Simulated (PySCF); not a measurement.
Run report: SnP, single-point calculation (part 1 of 2)

System: SnP, multiplicity 2.
Method: ROHF/def2-svp, nevpt2 (PySCF 2.14.0).

Some settings of this run were made unusual or wrong on purpose. Figures and captions count atoms from 1; the log counts them from 0 in places.

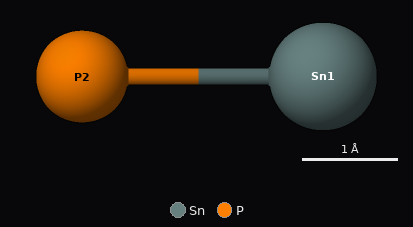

Figure 1. The structure as given in the input (ball-and-stick view, seen on its broad side; atoms are numbered from 1 in the order of the input). Sticks mark near contacts.

### What the run reported

```json
{"quantity": "outcome", "value": "converged"}
{"quantity": "SCF energy", "value": "−553.890350 hartree"}
{"quantity": "dipole moment", "value": "3.48 D"}
{"quantity": "hardware", "value": "1 CPU thread, shared host"}
{"quantity": "wall time", "value": "5.5 s"}
```

Some settings of this run were drawn to be unusual or wrong. It converged; results that depend on the unusual settings are not reference values.

### Input file
```python
from pyscf import gto, scf, mcscf, mrpt

mol = gto.M(
    atom='Sn 0 0 0; P 0 0 2.536',
    basis='def2-svp',
    ecp={'Sn': 'def2-svp'},
    charge=0,
    spin=1,
    symmetry=True,
    verbose=4,
)
mf = scf.ROHF(mol)
mf.conv_tol = 0.001
mf = mf.newton()
mf.kernel()
mc = mcscf.CASSCF(mf, 8, 9)
mc.kernel()
mc.analyze()
mrpt.NEVPT(mc).kernel()
mf.dip_moment()
print('orbital energies (hartree):', mf.mo_energy[..., max(0, mol.nelec[1]-3):mol.nelec[0]+3].round(4))
```

Launch command:
```bash
OMP_NUM_THREADS=1 python input.py
```

### Output
```
PySCF version 2.14.0

[INPUT] verbose = 4
[INPUT] num. atoms = 2
[INPUT] num. electrons = 37
[INPUT] charge = 0
[INPUT] spin (= nelec alpha-beta = 2S) = 1
[INPUT] symmetry True subgroup None
[INPUT] Mole.unit = angstrom
[INPUT] Symbol           X                Y                Z      unit          X                Y                Z       unit  Magmom
[INPUT]  1 Sn     0.000000000000   0.000000000000   0.000000000000 AA    0.000000000000   0.000000000000   0.000000000000 Bohr   0.0
[INPUT]  2 P      0.000000000000   0.000000000000   2.536000000000 AA    0.000000000000   0.000000000000   4.792345451897 Bohr   0.0

nuclear repulsion = 68.8598105692429
point group symmetry = Coov
symmetry origin: [0.         0.         1.10592587]
symmetry axis x: [1. 0. 0.]
symmetry axis y: [0. 1. 0.]
symmetry axis z: [0. 0. 1.]
num. orbitals of irrep A1 = 18
num. orbitals of irrep E1x = 10
num. orbitals of irrep E1y = 10
num. orbitals of irrep E2x = 3
num. orbitals of irrep E2y = 3
number of shells = 18
number of NR pGTOs = 97
number of NR cGTOs = 44
basis = def2-svp
ecp = {'Sn': 'def2-svp'}
Freeze 0 electrons in irreps []
    37 free electrons in irreps A1 E1x E1y E2x E2y

******** <class 'pyscf.soscf.newton_ah.SecondOrderSymAdaptedROHF'> ********
method = SecondOrderSymAdaptedROHF
initial guess = minao
damping factor = 0
level_shift factor = 0
DIIS = <class 'pyscf.scf.diis.CDIIS'>
diis_start_cycle = 1
diis_space = 8
diis_damp = 0
SCF conv_tol = 0.001
SCF conv_tol_grad = None
SCF max_cycles = 50
direct_scf = True
direct_scf_tol = 1e-13
num. doubly occ = 18  num. singly occ = 1
******** <class 'pyscf.scf.hf_symm.SymAdaptedROHF'> Newton solver flags ********
SCF tol = 0.001
conv_tol_grad = None
max. SCF cycles = 50
direct_scf = True
direct_scf_tol = 1e-13
max_cycle_inner = 12
max_stepsize = 0.05
ah_start_tol = 1e+09
ah_level_shift = 0
ah_conv_tol = 1e-12
ah_lindep = 1e-14
ah_start_cycle = 1
ah_max_cycle = 40
ah_grad_trust_region = 2.5
kf_interval = 4
kf_trust_region = 5
canonicalization = True
Set conv_tol_grad to 0.0316228
HOMO (A1) = -0.672555718152573  LUMO (E1y) = -0.449134976504193
Initial guess E= -551.835343736103  |g|= 2.03089
macro= 0  E= -553.356334019311  delta_E= -1.52099  |g|= 2.3381  3 KF 15 JK
macro= 1  E= -553.849953019297  delta_E= -0.493619  |g|= 0.555125  3 KF 16 JK
macro= 2  E= -553.890350105075  delta_E= -0.0403971  |g|= 0.052045  2 KF 8 JK
macro= 3  E= -553.890350189035  delta_E= -8.39602e-08  |g|= 0.00876643  1 KF 2 JK
Canonicalize SCF orbitals
macro X = 4  E=-553.890350189035  |g|= 0.00876643  total 10 KF 46 JK
converged SCF energy = -553.890350189035

******** <class 'pyscf.mcscf.mc1step_symm.SymAdaptedCASSCF'> ********
CAS (5e+4e, 8o), ncore = 14, nvir = 22
max_cycle_macro = 50
max_cycle_micro = 4
conv_tol = 1e-07
conv_tol_grad = None
orbital rotation max_stepsize = 0.02
orbital rotation threshold for CI restart = 0.01
augmented hessian ah_max_cycle = 30
augmented hessian ah_conv_tol = 1e-12
augmented hessian ah_linear dependence = 1e-14
augmented hessian ah_level shift = 1e-08
augmented hessian ah_start_tol = 2.5
augmented hessian ah_start_cycle = 3
augmented hessian ah_grad_trust_region = 3
kf_trust_region = 3
kf_interval = 4
ci_response_space = 4
ci_grad_trust_region = 3
with_dep4 0
natorb = False
canonicalization = True
sorting_mo_energy = False
ao2mo_level = 2
internal_rotation = False
******** <class 'pyscf.fci.direct_spin1_symm.FCISolver'> ********
max. cycles = 50
conv_tol = 1e-08
davidson only = False
linear dependence = 1e-12
level shift = 0.001
max iter space = 12
nroots = 1
pspace_size = 400
spin = None
CI wfn symmetry = None
Symmetries of active orbitals: A1 A1 E1x E1y A1 E1x E1y A1
Active space CI wfn symmetry = A1
CASCI E = -553.972850370738  S^2 = 0.7500002
Set conv_tol_grad to 0.000316228
macro iter   1 ( 21 JK    4 micro), CASSCF E = -553.993077813322  dE = -2.02274426e-02  S^2 = 0.7500002
               |grad[o]|=0.0705  |grad[c]|=0.0193  |ddm|=0.0485  |maxRot[o]|=0.313
macro iter   2 ( 16 JK    4 micro), CASSCF E = -553.997015999480  dE = -3.93818616e-03  S^2 = 0.7500000
               |grad[o]|=0.0328  |grad[c]|=0.0061  |ddm|=0.0198  |maxRot[o]|= 0.21
macro iter   3 (  9 JK    3 micro), CASSCF E = -553.997021900218  dE = -5.90073819e-06  S^2 = 0.7500000
               |grad[o]|=0.00102  |grad[c]|=0.000277  |ddm|=0.00167  |maxRot[o]|=0.00946
macro iter   4 (  3 JK    1 micro), CASSCF E = -553.997022000518  dE = -1.00299758e-07  S^2 = 0.7500000
               |grad[o]|=9.29e-05  |grad[c]|=0.000163  |ddm|=9.27e-05  |maxRot[o]|=0.000796
macro iter   5 (  3 JK    1 micro), CASSCF E = -553.997022035985  dE = -3.54673375e-08  S^2 = 0.7500000
               |grad[o]|=4.57e-05  |grad[c]|=9.54e-05  |ddm|=    0  |maxRot[o]|=0.000496
1-step CASSCF converged in   5 macro ( 52 JK  13 micro) steps
CASSCF canonicalization
Density matrix diagonal elements [1.98609221 1.93374476 1.83194152 1.83194152 1.02258661 0.17455667
 0.17455667 0.04458004]
CASSCF energy = -553.997022035985
CASCI E = -553.997022035985  E(CI) = -13.8633345529180  S^2 = 0.7500000
Natural occ [1.98865479 1.94750481 1.83579134 1.83579134 1.0066245  0.17070685
 0.17070685 0.04421952]
Natural orbital (expansion on meta-Lowdin AOs) in CAS space
               #1        #2        #3        #4        #5
0 Sn 4s          0.00883   0.02073  -0.00000  -0.00000   0.00786
0 Sn 5s         -0.44096  -0.82281   0.00000  -0.00000  -0.29748
0 Sn 6s          0.04877   0.04831   0.00000   0.00000  -0.05997
0 Sn 7s          0.01966   0.06474   0.00000   0.00000   0.06542
0 Sn 4px        -0.01371   0.02729   0.00000  -0.00000  -0.03166
0 Sn 4py        -0.00000   0.00000   0.06365   0.00000   0.00000
0 Sn 4pz        -0.00000  -0.00000  -0.00000   0.06365   0.00000
0 Sn 5px        -0.05433   0.01755   0.00000   0.00000   0.15984
0 Sn 5py        -0.00000   0.00000   0.01879  -0.00000  -0.00000
0 Sn 5pz        -0.00000   0.00000   0.00000  -0.01879  -0.00000
0 Sn 6px        -0.03165   0.01680   0.00000  -0.00000   0.13625
0 Sn 6py        -0.00000  -0.00000  -0.52026  -0.00000   0.00000
0 Sn 6pz        -0.00000   0.00000   0.00000   0.52026  -0.00000
0 Sn 7px         0.05920  -0.05825   0.00000   0.00000  -0.33906
0 Sn 7py        -0.00000   0.00000  -0.01822   0.00000  -0.00000
0 Sn 7pz         0.00000  -0.00000  -0.00000   0.01822  -0.00000
0 Sn 4dxy       -0.00000   0.00000   0.00000   0.07456  -0.00000
0 Sn 4dyz       -0.08636   0.05189   0.00000   0.00000   0.06721
0 Sn 4dz^2       0.00000  -0.00000   0.07456   0.00000   0.00000
0 Sn 4dxz        0.00000  -0.00000  -0.00000  -0.00000   0.00000
0 Sn 4dx2-y2    -0.00000   0.00000   0.00000  -0.00000  -0.00000
0 Sn 5dxy       -0.00000   0.00000   0.00000  -0.02189   0.00000
0 Sn 5dyz        0.00142   0.02485  -0.00000   0.00000   0.04314
0 Sn 5dz^2       0.00000  -0.00000  -0.02189  -0.00000  -0.00000
0 Sn 5dxz       -0.00000  -0.00000   0.00000  -0.00000  -0.00000
0 Sn 5dx2-y2    -0.00000   0.00000   0.00000  -0.00000   0.00000
1 P 1s          -0.01928   0.00842  -0.00000  -0.00000  -0.00217
1 P 2s          -0.20533   0.08639  -0.00000   0.00000  -0.02425
1 P 3s           0.84368  -0.46360   0.00000   0.00000   0.06888
1 P 4s           0.00003  -0.02725  -0.00000  -0.00000  -0.08495
1 P 2px         -0.00000   0.00000  -0.00733  -0.00000   0.00000
1 P 2py         -0.00000   0.00000  -0.00000  -0.00733   0.00000
1 P 2pz          0.00941   0.00557  -0.00000  -0.00000  -0.00578
1 P 3px          0.00000  -0.00000   0.84283  -0.00000   0.00000
1 P 3py          0.00000  -0.00000  -0.00000   0.84283   0.00000
1 P 3pz         -0.17974  -0.28967   0.00000   0.00000   0.84504
1 P 4px          0.00000  -0.00000   0.07255  -0.00000  -0.00000
1 P 4py          0.00000  -0.00000  -0.00000   0.07255  -0.00000
1 P 4pz         -0.00799   0.02788   0.00000   0.00000   0.08161
1 P 3dxy         0.00000  -0.00000  -0.00000  -0.00000  -0.00000
1 P 3dyz        -0.00000   0.00000   0.00000  -0.05364  -0.00000
1 P 3dz^2        0.02870   0.00890   0.00000  -0.00000  -0.06135
1 P 3dxz        -0.00000   0.00000  -0.05364  -0.00000   0.00000
1 P 3dx2-y2     -0.00000   0.00000   0.00000   0.00000   0.00000
               #6        #7        #8
0 Sn 4s         -0.00000   0.00000   0.00761
0 Sn 5s          0.00000   0.00000  -0.15991
0 Sn 6s          0.00000  -0.00000   0.07143
0 Sn 7s          0.00000   0.00000  -0.04985
0 Sn 4px         0.00000  -0.00000  -0.06317
0 Sn 4py         0.08345  -0.00000   0.00000
0 Sn 4pz        -0.00000   0.08345   0.00000
0 Sn 5px        -0.00000   0.00000  -0.18754
0 Sn 5py         0.03818   0.00000  -0.00000
0 Sn 5pz        -0.00000  -0.03818  -0.00000
0 Sn 6px         0.00000   0.00000  -0.33214
0 Sn 6py        -0.82281  -0.00000  -0.00000
0 Sn 6pz         0.00000   0.82281   0.00000
0 Sn 7px         0.00000   0.00000   0.72038
0 Sn 7py        -0.07097   0.00000  -0.00000
0 Sn 7pz        -0.00000   0.07097   0.00000
0 Sn 4dxy        0.00000  -0.03673  -0.00000
0 Sn 4dyz        0.00000   0.00000   0.13856
0 Sn 4dz^2      -0.03673  -0.00000   0.00000
0 Sn 4dxz        0.00000  -0.00000  -0.00000
0 Sn 4dx2-y2     0.00000  -0.00000  -0.00000
0 Sn 5dxy        0.00000  -0.03000  -0.00000
0 Sn 5dyz       -0.00000   0.00000  -0.11419
0 Sn 5dz^2      -0.03000  -0.00000   0.00000
0 Sn 5dxz        0.00000  -0.00000   0.00000
0 Sn 5dx2-y2     0.00000  -0.00000  -0.00000
1 P 1s           0.00000  -0.00000   0.00129
1 P 2s          -0.00000  -0.00000   0.00927
1 P 3s          -0.00000  -0.00000  -0.07401
1 P 4s          -0.00000  -0.00000   0.13904
1 P 2px          0.00292   0.00000   0.00000
1 P 2py          0.00000   0.00292   0.00000
1 P 2pz         -0.00000   0.00000  -0.00337
1 P 3px         -0.53089   0.00000   0.00000
1 P 3py          0.00000  -0.53089   0.00000
1 P 3pz         -0.00000  -0.00000   0.38074
1 P 4px          0.14326   0.00000   0.00000
1 P 4py         -0.00000   0.14326   0.00000
1 P 4pz          0.00000   0.00000  -0.23582
1 P 3dxy        -0.00000  -0.00000   0.00000
1 P 3dyz         0.00000  -0.07001  -0.00000
1 P 3dz^2        0.00000  -0.00000   0.20157
1 P 3dxz        -0.07001  -0.00000  -0.00000
1 P 3dx2-y2      0.00000   0.00000  -0.00000
<mo_coeff-mcscf|mo_coeff-hf>  1      1        0.99999998
<mo_coeff-mcscf|mo_coeff-hf>  2      2        0.99999375
<mo_coeff-mcscf|mo_coeff-hf>  3      3        0.99999633
<mo_coeff-mcscf|mo_coeff-hf>  4      4        0.99997115
<mo_coeff-mcscf|mo_coeff-hf>  5      5        0.99999713
<mo_coeff-mcscf|mo_coeff-hf>  6      6        0.99999713
<mo_coeff-mcscf|mo_coeff-hf>  7      7        0.99999932
<mo_coeff-mcscf|mo_coeff-hf>  8      8        0.99999932
<mo_coeff-mcscf|mo_coeff-hf>  9      9        0.99995160
<mo_coeff-mcscf|mo_coeff-hf>  10     10       0.99943619
<mo_coeff-mcscf|mo_coeff-hf>  11     11       0.99999888
<mo_coeff-mcscf|mo_coeff-hf>  12     12       0.99999888
<mo_coeff-mcscf|mo_coeff-hf>  13     13       0.99999356
<mo_coeff-mcscf|mo_coeff-hf>  14     14       0.99999356
<mo_coeff-mcscf|mo_coeff-hf>  15     15       0.99975472
<mo_coeff-mcscf|mo_coeff-hf>  16     16       0.99951679
<mo_coeff-mcscf|mo_coeff-hf>  17     17       0.99945864
<mo_coeff-mcscf|mo_coeff-hf>  18     18       0.99945864
<mo_coeff-mcscf|mo_coeff-hf>  19     19       0.99971560
<mo_coeff-mcscf|mo_coeff-hf>  20     20       0.97695876
<mo_coeff-mcscf|mo_coeff-hf>  21     21       0.97695876
<mo_coeff-mcscf|mo_coeff-hf>  22     22       0.83562005
<mo_coeff-mcscf|mo_coeff-hf>  22     24       0.50849088
<mo_coeff-mcscf|mo_coeff-hf>  23     23       0.98810761
<mo_coeff-mcscf|mo_coeff-hf>  24     22      -0.52208852
<mo_coeff-mcscf|mo_coeff-hf>  24     24       0.83762946
<mo_coeff-mcscf|mo_coeff-hf>  25     25       0.98727574
<mo_coeff-mcscf|mo_coeff-hf>  26     26       0.98727574
<mo_coeff-mcscf|mo_coeff-hf>  27     27       0.99481957
<mo_coeff-mcscf|mo_coeff-hf>  28     28       0.99481957
<mo_coeff-mcscf|mo_coeff-hf>  29     29       0.99994768
<mo_coeff-mcscf|mo_coeff-hf>  30     30       0.99994768
<mo_coeff-mcscf|mo_coeff-hf>  31     31       0.99562444
<mo_coeff-mcscf|mo_coeff-hf>  32     32       0.99755584
<mo_coeff-mcscf|mo_coeff-hf>  33     33       0.99138342
<mo_coeff-mcscf|mo_coeff-hf>  34     34       0.99138342
<mo_coeff-mcscf|mo_coeff-hf>  35     35       0.99994877
<mo_coeff-mcscf|mo_coeff-hf>  36     36       0.99994877
<mo_coeff-mcscf|mo_coeff-hf>  37     37       0.97903399
<mo_coeff-mcscf|mo_coeff-hf>  38     38       0.99853273
<mo_coeff-mcscf|mo_coeff-hf>  39     39       0.99853273
```

Hardware: one thread of Arm Neoverse N1. The machine was shared with other jobs.
